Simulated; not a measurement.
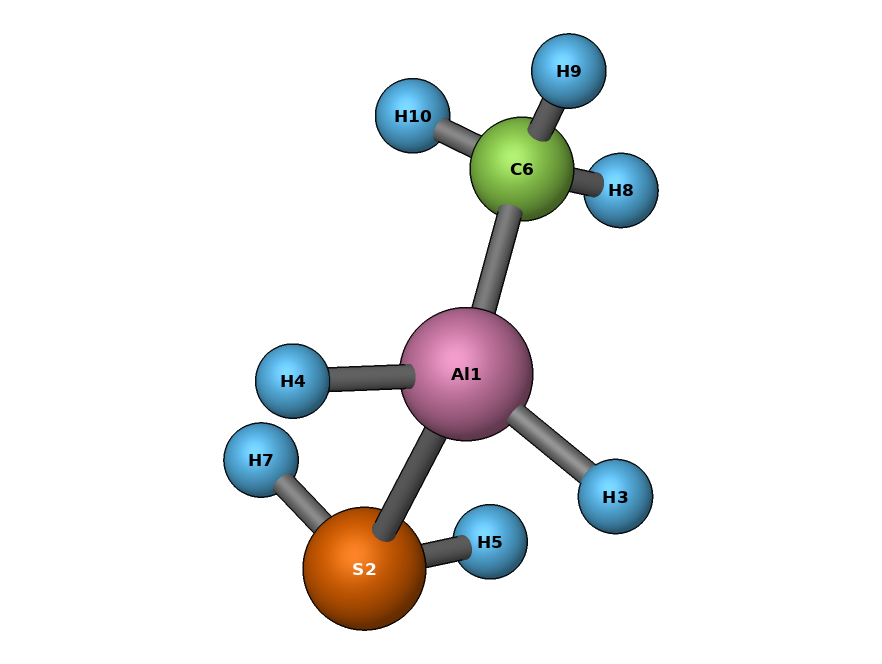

The questions are on Mulliken charges. The geometry was computed by an optimisation with PBE0-D4/def2-TZVP. Level of theory: RKS PBE0-D4/def2-TZVP.

Which atom carries the highest charge (most positive or least negative)?

Answer. Al1 (0.28 e).

And the lowest?

Answer. C6 (−0.63 e).

List the Mulliken charges.

```tsv
atom	value (e)
Al1	0.28
S2	−0.18
H3	−0.13
H4	−0.13
H5	0.20
C6	−0.63
H7	0.20
H8	0.12
H9	0.14
H10	0.12
```

Mulliken values depend strongly on the basis set and can even reverse the polarity of a bond.

The PBE0-D4/def2-TZVP run behind this (10 atoms in its input) took 98 s of wall time on 2 threads of Arm Neoverse N1. The host was shared, and the program was a development build.
